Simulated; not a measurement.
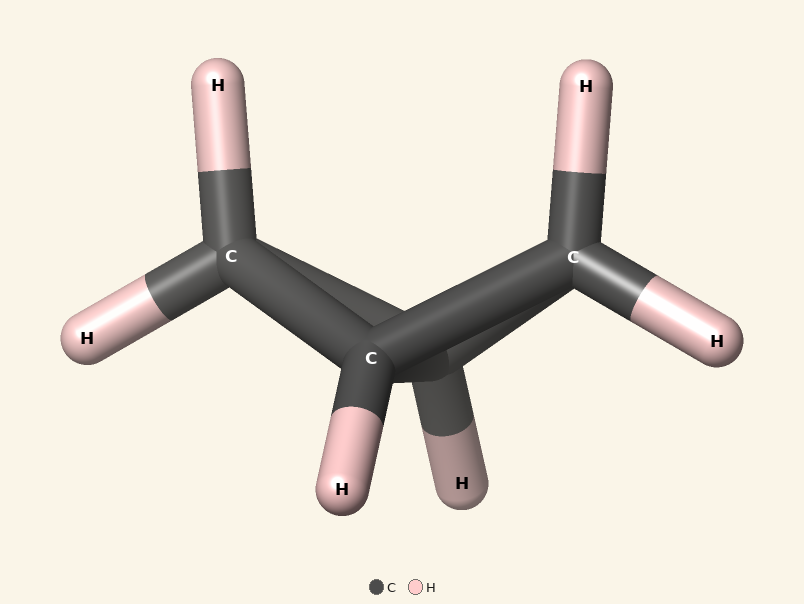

The picture shows the input geometry.

Input:

```yaml
crystal:
  periodic: [false, false, false]
  atoms:
    - {symbol: C, position_ang: [-0.500377, 0.926244, -0.506260]}
    - {symbol: C, position_ang: [-0.480010, -0.553588, -0.339848]}
    - {symbol: C, position_ang: [0.234308, -0.614340, 0.965551]}
    - {symbol: C, position_ang: [0.762261, 0.222709, -0.147383]}
    - {symbol: H, position_ang: [-0.581040, 1.306730, -1.520289]}
    - {symbol: H, position_ang: [-0.999091, 1.537522, 0.247146]}
    - {symbol: H, position_ang: [-0.700908, -1.335337, -1.047861]}
    - {symbol: H, position_ang: [-0.206766, -0.123928, 1.834428]}
    - {symbol: H, position_ang: [0.772096, -1.530703, 1.190479]}
    - {symbol: H, position_ang: [1.699516, 0.164691, -0.675963]}
basis:
  gaussian: {orbitals: def2-SVP}
magnetization: {spin_polarized: true, initial_magnetization: 0}
hamiltonian: {xc: {name: r2SCAN}, dispersion: d3bj}
md: {timestep: 1 fs, n_steps: 20, ensemble: nvt_nose_hoover, temperature: 1000, initial_velocities: maxwell_boltzmann, seed: 479}
```

It was started with:

```sh
dft run in.yaml --threads 4 --pin off --events-out ev --progress --plain --max-ram 10444MiB
```

What the program printed (its end):

```
mean field -4237.54092078 eV, -155.7267565304 hartree, gradient 7.5e-6 eV, S^2 0.000000; 1 other end points of the search recorded, 0 dependent functions left out
the calculation of the forces begins
reference -4237.54093070 eV, -155.7267568947 hartree; 15, 15 occupied and 71, 71 virtual orbitals, 980 factors
md step    20: t =    20.00 fs  T =   705.1 K  F+E_penalty+E_count = -4237.58377929 eV  E_kin = 0.729082 eV  conserved = -4236.86510694 eV  (49 SCF iters, 3 dispersion substeps)
Total energy: -4237.58378920 eV, -155.7283319156 hartree
Atom 0 at    -0.508690     0.942702    -0.512672 Å, force    -0.710446     0.823463    -0.075883 eV/Å
Atom 1 at    -0.457449    -0.547106    -0.316511 Å, force    -0.894492     0.402317    -0.411698 eV/Å
Atom 2 at     0.232846    -0.646248     0.978975 Å, force    -0.621481     2.422807    -0.314549 eV/Å
Atom 3 at     0.760547     0.222693    -0.168103 Å, force    -0.840668     0.310219     1.738762 eV/Å
Atom 4 at    -0.467411     1.292549    -1.570914 Å, force    -0.451353    -0.215055     0.439977 eV/Å
Atom 5 at    -1.192994     1.628699     0.147939 Å, force     1.580661    -1.072619    -0.612956 eV/Å
Atom 6 at    -0.784710    -1.317518    -0.972219 Å, force    -0.112103    -0.795985    -0.800008 eV/Å
Atom 7 at    -0.233067    -0.138754     1.852382 Å, force     0.423619    -0.363470    -0.111812 eV/Å
Atom 8 at     0.820063    -1.507410     1.101493 Å, force     0.757084    -1.592842     0.695764 eV/Å
Atom 9 at     1.710010     0.168455    -0.645471 Å, force     0.869180     0.081165    -0.547598 eV/Å
Dipole moment:     0.069206    -0.097628    -0.113887 e Å
```

The run converged.

Timing: the run behind this (10 atoms in its input) took 46 s of wall time on 4 threads of Arm Neoverse V1. The host was shared with other jobs. The program was a development build.
